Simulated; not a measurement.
# Gaps and decay in ZnCl2/SnS2 stacks, part 3 of 5

Aim: gap, minibands and decay constants of ZnCl2/SnS2 superlattices of several periods. The crystals are ZnCl2 1T layers and SnS2 1T layers, on a common net of side 3.68 Å (+2.2 % and +0.0 % against typed lattice constants near PBE's). Layer spacings come from each crystal relaxed along the normal on that net, and the joins take the mean spacing. The stacks are then relaxed. The first steps treat the bulk crystals alone.

PBE+D3(BJ) DFT, plane waves, PAW files (the session's first sound run).

So far, gap on path (eV): step 3 (the bulk crystal and its band edges, strain 0.0222, crystal ZnCl2 1T layers) 3.86; step 5 (the bulk crystal and its band edges, strain 0, crystal SnS2 1T layers) 1.19.

### 6. Relaxing the interfaces, stack ZnCl2 12 / SnS2 6, atomic layers of each crystal 12×6

This step: PBE+D3(BJ) DFT, plane waves, PAW files.

System of this step: ZnCl2 (12) / SnS2 (6). The cell holds 18 atoms: 8 Cl, 4 Zn, 4 S and 2 Sn. Cell: a = 3.680 Å, b = 3.680 Å, c = 34.392 Å, α = 90.0°, β = 90.0°, γ = 120.0°. Regions: 0: ZnCl2, 12 atoms (8 Cl and 4 Zn); 1: SnS2, 6 atoms (4 S and 2 Sn). The structure's axis is c.

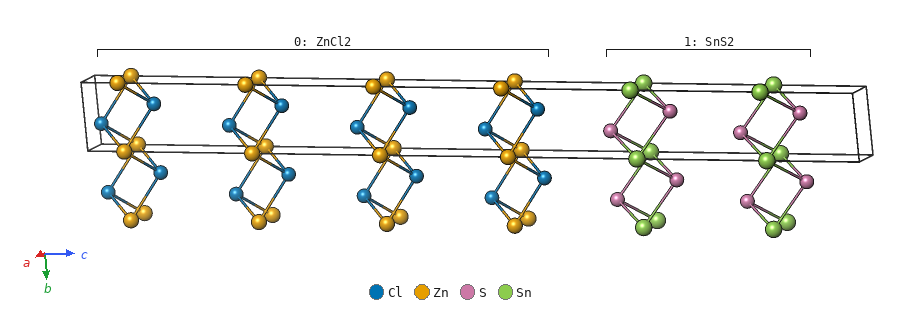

The cell of this step (chlorine blue, zinc orange, sulfur pink, tin green). 1×2×1 cells are drawn. Some periodic images of atoms are drawn too.

The stack is relaxed at a fixed cell, since the spacings at the joins were only estimated. The total length stays as laid.

input.yaml

```yaml
crystal:
  lattice:
    - [3.68, 0.0, 0.0]
    - [-1.84, 3.1869734859, 0.0]
    - [0.0, 0.0, 34.3919046282]
  atoms:
    - { symbol: Cl, position: [0.3333333333, 0.6666666667, 0.0] }
    - { symbol: Zn, position: [0.0, 0.0, 0.0384553789] }
    - { symbol: Cl, position: [0.6666666667, 0.3333333333, 0.0769107578] }
    - { symbol: Cl, position: [0.3333333333, 0.6666666667, 0.1657962264] }
    - { symbol: Zn, position: [0.0, 0.0, 0.2042516053] }
    - { symbol: Cl, position: [0.6666666667, 0.3333333333, 0.2427069842] }
    - { symbol: Cl, position: [0.3333333333, 0.6666666667, 0.3315924527] }
    - { symbol: Zn, position: [0.0, 0.0, 0.3700478316] }
    - { symbol: Cl, position: [0.6666666667, 0.3333333333, 0.4085032105] }
    - { symbol: Cl, position: [0.3333333333, 0.6666666667, 0.4973886791] }
    - { symbol: Zn, position: [0.0, 0.0, 0.535844058] }
    - { symbol: Cl, position: [0.6666666667, 0.3333333333, 0.5742994369] }
    - { symbol: S, position: [0.3333333333, 0.6666666667, 0.6600722001] }
    - { symbol: Sn, position: [0.0, 0.0, 0.7029459448] }
    - { symbol: S, position: [0.6666666667, 0.3333333333, 0.7458196895] }
    - { symbol: S, position: [0.3333333333, 0.6666666667, 0.8284797474] }
    - { symbol: Sn, position: [0.0, 0.0, 0.8713534921] }
    - { symbol: S, position: [0.6666666667, 0.3333333333, 0.9142272368] }
kpoints:
  mp_grid: { grid: [8, 8, 2] }
scf:
  occupations: { method: fixed }
  max_iter: 120
hamiltonian:
  xc: pbe
  dispersion: d3bj
output:
  eigenvalues: false
  forces: true
relax:
  f_tol: 0.02
  max_steps: 40
```

The run is started by

```
$ dft run input.yaml --threads 4 --pin off --max-ram 8192MiB --backend cpu --events-out ev --progress --plain --runs-dir out
```

Numbers of over 12 decimals in the logs are rounded to 6 here.

The program printed:

```text
settings of this run that can trade accuracy for cost: output.eigenvalues: false. Do not mix this run's numbers with those of runs without the same settings; the input reference describes each key
[...]
Crystal: 18 atoms, lattice volume = 403.350 Å³
Basis set: ecut = 420 eV, 7891 PW (Γ), exchange–correlation on 50×50×480 points (8 copies of the dense FFT grid, shifted against one another)
Bands: 96, of which v1, the nominal top of the filled ones, is band 78 counted from 1 (77 counted from 0)
Symmetry: 12 space group operations
[...]
k-points: 20 of 128
[...]
SCF iter   1: F=—  HF=-37588.417469 eV  |F-HF|=—  |Δ(HF+E_count)|=         —  Δρ=1.19e-3  dr2=1.57e-2  ethr=1.77e-3  ⟨swp⟩=5.0  Hψ=6398  notcnv=0  defer=314
[...]
SCF iter   6: F=-37588.415451 eV  HF=-37588.415455 eV  |F-HF|=4.34e-6  |Δ(HF+E_count)|=   1.08e-6  Δρ=2.33e-5  dr2=4.90e-6  ethr=6.41e-9  ⟨swp⟩=4.0  Hψ=6303  notcnv=0
SCF 1 converged in 6 iterations: F = -37588.415451 eV  dr2 = 4.90e-6
[...]
relax step   1: F+E_penalty+E_count = -37588.41545067 eV  Δ(F+E_penalty+E_count) = +0.000e0 eV  max|allowed force component| = 3.520e-2 eV/Å  Δτ_max = 0.0000 Å  (6 SCF iters, dr2 threshold 1.00e-5 eV, accepted)
[...]
SCF iter   9: F=-37588.405278 eV  HF=-37588.405278 eV  |F-HF|=1.77e-8  |Δ(HF+E_count)|=   5.01e-8  Δρ=2.72e-6  dr2=6.61e-8  ethr=6.41e-11  ⟨swp⟩=5.0  Hψ=6966  notcnv=0
SCF 2 converged in 9 iterations: F = -37588.405278 eV  dr2 = 6.61e-8
relax step   2: F+E_penalty+E_count = -37588.40527824 eV  Δ(F+E_penalty+E_count) = +1.017e-2 eV  max|allowed force component| = 6.200e-2 eV/Å  Δτ_max = 0.0914 Å  (9 SCF iters, rejected (line search))
SCF iter   1: F=—  HF=-37588.474000 eV  |F-HF|=—  |Δ(HF+E_count)|=         —  Δρ=6.92e-3  dr2=3.33e-1  ethr=1.74e-3  ⟨swp⟩=4.0  Hψ=4498  notcnv=0  defer=297
[...]
SCF iter   9: F=-37588.416744 eV  HF=-37588.416744 eV  |F-HF|=1.78e-9  |Δ(HF+E_count)|=   1.05e-7  Δρ=1.38e-6  dr2=2.02e-8  ethr=6.41e-11  ⟨swp⟩=4.0  Hψ=6202  notcnv=0
SCF 3 converged in 9 iterations: F = -37588.416744 eV  dr2 = 2.02e-8
relax step   3: F+E_penalty+E_count = -37588.41674411 eV  Δ(F+E_penalty+E_count) = -1.293e-3 eV  max|allowed force component| = 1.587e-2 eV/Å  Δτ_max = 0.0445 Å  (9 SCF iters, accepted)
SCF converged after 9 iterations
Free energy (F): -37588.416744 eV
[...]
Internal energy: -37588.416744 eV  (E = F + TS)
E sigma→0 (E₀):  -37588.416744 eV
Fermi energy:    4.699498 eV
[...]
--- Forces (eV/Å), atoms counted from 1 ---
  atom   1  Cl     0.00000000     0.00000000    -0.00428771
  atom   2  Zn    -0.00000000    -0.00000000    -0.00056535
  atom   3  Cl    -0.00000000    -0.00000000     0.00410075
  atom   4  Cl     0.00000000     0.00000000     0.00265095
  atom   5  Zn     0.00000000    -0.00000000     0.00106060
  atom   6  Cl    -0.00000000    -0.00000000    -0.00917791
  atom   7  Cl     0.00000000     0.00000000     0.00917791
  atom   8  Zn    -0.00000000     0.00000000    -0.00106060
  atom   9  Cl    -0.00000000    -0.00000000    -0.00265095
  atom  10  Cl     0.00000000     0.00000000    -0.00410075
  atom  11  Zn     0.00000000     0.00000000     0.00056535
  atom  12  Cl     0.00000000    -0.00000000     0.00428771
  atom  13  S      0.00000000     0.00000000    -0.01586802
  atom  14  Sn     0.00000000    -0.00000000     0.00199747
  atom  15  S      0.00000000    -0.00000000     0.01413689
  atom  16  S      0.00000000     0.00000000    -0.01413689
  atom  17  Sn    -0.00000000     0.00000000    -0.00199747
  atom  18  S      0.00000000    -0.00000000     0.01586802
  max |Σ_I F_I| component: 3.70e-17 eV/Å
--- Relaxed structure (3 steps of the walk, 2 accepted, 0 SCFs on fresh bases) ---
  F+E_penalty+E_count = -37588.41674411 eV   max|allowed force component| = 1.587e-2 eV/Å
  atoms:
    - { symbol: Cl, position: [0.333333, 0.666667, 0.00129326] }
    - { symbol: Zn, position: [0, 0, 0.039661] }
    - { symbol: Cl, position: [0.666667, 0.333333, 0.078075] }
    - { symbol: Cl, position: [0.333333, 0.666667, 0.166350] }
    - { symbol: Zn, position: [0, 0, 0.204790] }
    - { symbol: Cl, position: [0.666667, 0.333333, 0.243239] }
    - { symbol: Cl, position: [0.333333, 0.666667, 0.331061] }
    - { symbol: Zn, position: [0, 0, 0.369510] }
    - { symbol: Cl, position: [0.666667, 0.333333, 0.407949] }
    - { symbol: Cl, position: [0.333333, 0.666667, 0.496225] }
    - { symbol: Zn, position: [0, 0, 0.534639] }
    - { symbol: Cl, position: [0.666667, 0.333333, 0.573006] }
    - { symbol: S, position: [0.333333, 0.666667, 0.660430] }
    - { symbol: Sn, position: [0, 0, 0.703243] }
    - { symbol: S, position: [0.666667, 0.333333, 0.746076] }
    - { symbol: S, position: [0.333333, 0.666667, 0.828224] }
    - { symbol: Sn, position: [0, 0, 0.871057] }
    - { symbol: S, position: [0.666667, 0.333333, 0.913869] }
[...]
```

The job ended after 26 s (4 threads of Arm Neoverse V2, shared host; peak memory 1.5 GiB; 1.7 min of CPU time).

Relaxation path:

```
step  energy less that of the first step (eV)  largest force component (eV/Å)
   1                                   0.0000                          0.0352
   2                                   0.0102                          0.0620
   3                                  -0.0013                          0.0159
```

Relaxation step 2 was tried and not accepted.

Forces are held to the 12 operations that the run works with; a distortion that breaks them can't arise in this run.

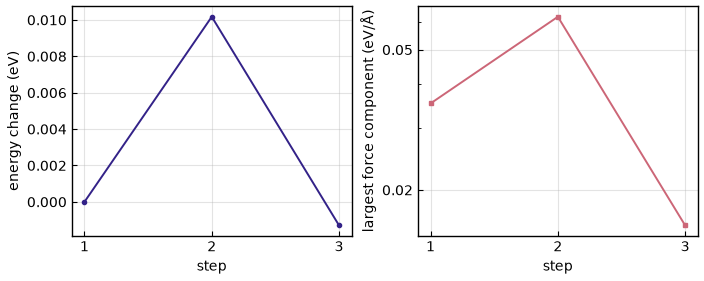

Energy and largest force along the relaxation.

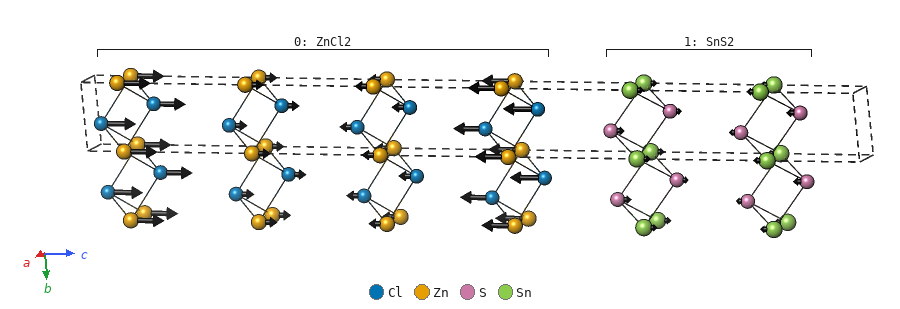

Displacements in the relaxation, exaggerated; the longest in the cell stands for 0.04 Å. 1×2×1 cells are drawn. Some periodic images of atoms are drawn too.

The atoms that moved most (Å):

```
atom     dx     dy      dz  length
Cl12  0.000  0.000  -0.044   0.044
 Cl1  0.000  0.000   0.044   0.044
Zn11  0.000  0.000  -0.041   0.041
 Zn2  0.000  0.000   0.041   0.041
 Cl3  0.000  0.000   0.040   0.040
Cl10  0.000  0.000  -0.040   0.040
 Cl4  0.000  0.000   0.019   0.019
 Cl9  0.000  0.000  -0.019   0.019
```

Final coordinates:

```cif
data_structure
_symmetry_space_group_name_H-M 'P 1'
_symmetry_Int_Tables_number 1
_cell_length_a 3.6800
_cell_length_b 3.6800
_cell_length_c 34.3919
_cell_angle_alpha 90.000
_cell_angle_beta 90.000
_cell_angle_gamma 120.000
_cell_volume 403.35
loop_
_atom_site_label
_atom_site_type_symbol
_atom_site_fract_x
_atom_site_fract_y
_atom_site_fract_z
_atom_site_occupancy
Cl1 Cl 0.33333 0.66667 0.00129 1
Zn2 Zn 0.00000 0.00000 0.03966 1
Cl3 Cl 0.66667 0.33333 0.07807 1
Cl4 Cl 0.33333 0.66667 0.16635 1
Zn5 Zn 0.00000 0.00000 0.20479 1
Cl6 Cl 0.66667 0.33333 0.24324 1
Cl7 Cl 0.33333 0.66667 0.33106 1
Zn8 Zn 0.00000 0.00000 0.36951 1
Cl9 Cl 0.66667 0.33333 0.40795 1
Cl10 Cl 0.33333 0.66667 0.49622 1
Zn11 Zn 0.00000 0.00000 0.53464 1
Cl12 Cl 0.66667 0.33333 0.57301 1
S13 S 0.33333 0.66667 0.66043 1
Sn14 Sn 0.00000 0.00000 0.70324 1
S15 S 0.66667 0.33333 0.74608 1
S16 S 0.33333 0.66667 0.82822 1
Sn17 Sn 0.00000 0.00000 0.87106 1
S18 S 0.66667 0.33333 0.91387 1
```

Numbers from this step:

```yaml
free_energy: -37588.4167 eV
fermi_energy: 4.699 eV
```

The largest force component on a free atom ends at 0.016 eV/Å.

### 7. Band edges of the superlattice, atomic layers of each crystal 12×6

This step: PBE DFT, plane waves, PAW files.

The band edges of this cell are searched, off the mesh as well. The next step's energy window follows from its gap.

input.yaml

```yaml
crystal:
  lattice:
    - [3.68, 0.0, 0.0]
    - [-1.84, 3.1869734859, 0.0]
    - [0.0, 0.0, 34.3919046282]
  atoms:
    - { symbol: Cl, position: [0.3333333333, 0.6666666667, 0.0012932614] }
    - { symbol: Zn, position: [0.0, 0.0, 0.0396605737] }
    - { symbol: Cl, position: [0.6666666667, 0.3333333333, 0.0780749148] }
    - { symbol: Cl, position: [0.3333333333, 0.6666666667, 0.1663502948] }
    - { symbol: Zn, position: [0.0, 0.0, 0.2047898864] }
    - { symbol: Cl, position: [0.6666666667, 0.3333333333, 0.2432385621] }
    - { symbol: Cl, position: [0.3333333333, 0.6666666667, 0.3310608748] }
    - { symbol: Zn, position: [0.0, 0.0, 0.3695095505] }
    - { symbol: Cl, position: [0.6666666667, 0.3333333333, 0.4079491421] }
    - { symbol: Cl, position: [0.3333333333, 0.6666666667, 0.4962245221] }
    - { symbol: Zn, position: [0.0, 0.0, 0.5346388632] }
    - { symbol: Cl, position: [0.6666666667, 0.3333333333, 0.5730061755] }
    - { symbol: S, position: [0.3333333333, 0.6666666667, 0.6604301294] }
    - { symbol: Sn, position: [0.0, 0.0, 0.7032427078] }
    - { symbol: S, position: [0.6666666667, 0.3333333333, 0.7460756223] }
    - { symbol: S, position: [0.3333333333, 0.6666666667, 0.8282238146] }
    - { symbol: Sn, position: [0.0, 0.0, 0.8710567291] }
    - { symbol: S, position: [0.6666666667, 0.3333333333, 0.9138693075] }
kpoints:
  mp_grid: { grid: [8, 8, 2] }
  band_path: { path: [VBM, CBM], npoints: 24 }
scf:
  occupations: { method: fixed }
  max_iter: 120
hamiltonian:
  xc: pbe
output:
  eigenvalues: true
  write_potential: true
  write_density: true
  volumetric_format: npy
  elf: true
```

The program printed:

```text
[...]
Crystal: 18 atoms, lattice volume = 403.350 Å³
Basis set: ecut = 420 eV, 7891 PW (Γ)
Bands: 96, of which v1, the nominal top of the filled ones, is band 78 counted from 1 (77 counted from 0)
Symmetry: 12 space group operations
[...]
k-points: 20 of 128
[...]
SCF iter   1: F=—  HF=-37583.781037 eV  |F-HF|=—  |Δ(HF+E_count)|=         —  Δρ=1.21e-3  dr2=1.85e-2  ethr=1.77e-3  ⟨swp⟩=4.6  Hψ=6808  notcnv=0  defer=319
[...]
SCF iter   8: F=-37583.778126 eV  HF=-37583.778126 eV  |F-HF|=1.44e-8  |Δ(HF+E_count)|=   2.27e-8  Δρ=3.03e-6  dr2=6.28e-8  ethr=6.41e-11  ⟨swp⟩=13.7  Hψ=11238  notcnv=0
SCF 1 converged in 8 iterations: F = -37583.778126 eV  dr2 = 6.28e-8
[...]
SCF converged after 8 iterations
Free energy (F): -37583.778126 eV
[...]
Internal energy: -37583.778126 eV  (E = F + TS)
E sigma→0 (E₀):  -37583.778126 eV
Fermi energy:    4.699345 eV
[...]
--- Band table (eV; the first three rows and the last of 20) ---
  k-point 0: bands = [... 74 lower, 4.4516, 4.4961, 4.5367, 4.5367, 6.8231, 7.4028, 7.4888, 7.8287, ... 14 higher]
  k-point 1: bands = [... 74 lower, 4.4516, 4.4943, 4.5367, 4.5367, 6.8265, 7.3520, 7.5723, 7.7716, ... 14 higher]
  k-point 2: bands = [... 74 lower, 4.0245, 4.5345, 4.5981, 4.6490, 7.4442, 7.6228, 7.9832, 8.1362, ... 14 higher]
  k-point 19: bands = [... 74 lower, 3.6406, 3.8810, 4.2362, 4.3996, 7.0039, 7.4494, 8.5903, 8.6777, ... 14 higher]
```

Run time: 1.8 min. Hardware: 4 threads; peak memory 1.6 GiB; 7.1 min of CPU time.

This step gave:

* free energy: -37583.7781 eV
* gap on the k-mesh: 1.533 eV
* gap on path: 1.533 eV, by band count; negative where bands overlap
* edge places on path: 0, 0.6539 1/A along the path

The electronic bands at the labelled points (eV, zero at the Fermi level (highest filled level under fixed occupations); v1 is the highest filled band, c1 the lowest empty one):

```csv
point,v4,v3,v2,v1,c1,c2,c3,c4
VBM,-0.71,-0.53,-0.42,0.00,2.85,2.92,3.83,3.85
CBM,-0.71,-0.52,-0.46,-0.24,1.53,1.67,3.32,3.34
```

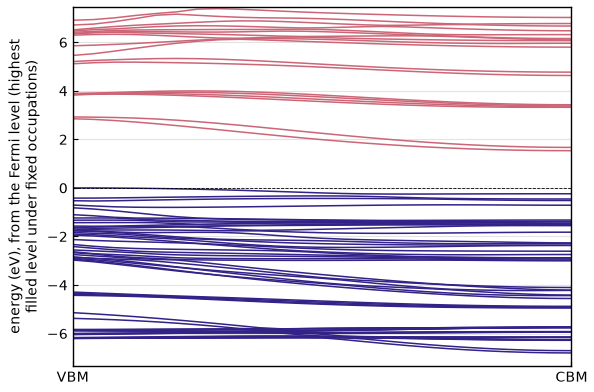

Electronic bands along the path; lines of filled and empty bands in two colours.

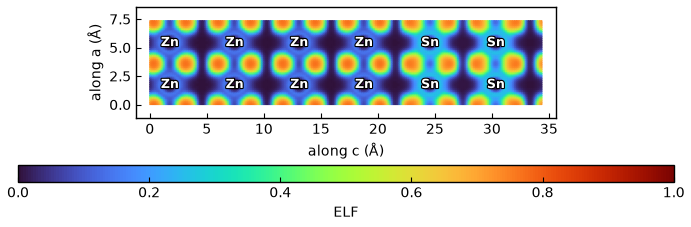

ELF in the ca plane at fractional y = 0.000, with atoms of Zn and Sn within 0.2 Å of it. It is the smooth field of the valence electrons, not physical close to the nuclei. The map starts off the cell's origin, so that atoms lie inside it.

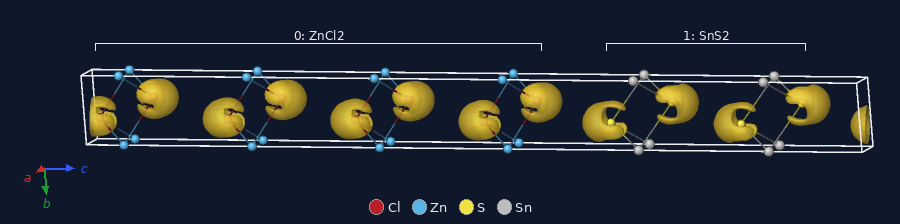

Surface of ELF = 0.85.

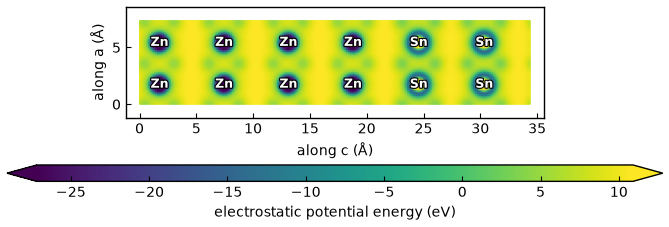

Electrostatic potential energy in the ca plane at fractional y = 0.000, with atoms of Zn and Sn within 0.2 Å of it. With pseudopotentials it is smooth inside the atoms' cores, unlike the true potential. The map starts off the cell's origin, so that atoms lie inside it.

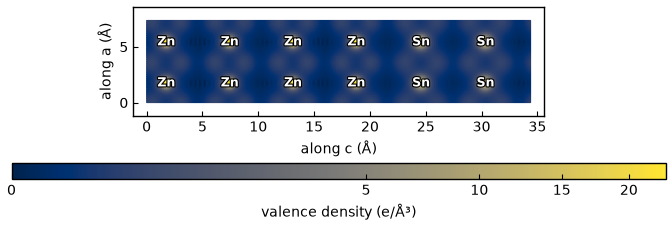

Valence density in the ca plane at fractional y = 0.000, with atoms of Zn and Sn within 0.2 Å of it. It is the smooth field of the valence electrons, not physical close to the nuclei. The map starts off the cell's origin, so that atoms lie inside it. The colour scale is stretched toward low values.

The searched edges give 1.53 eV, as on the mesh.

(Continued in part 4 of 5.)

[Logs are printed without paths, hosts, clocks, repeated set-up lines and the standing remarks that a program may print on its own settings, such as how far it seeks lower states.]

[Hosts, paths, dates, database ids (printed as entryN), source tags and the programs' standing remarks are cut or masked in the printed files.]
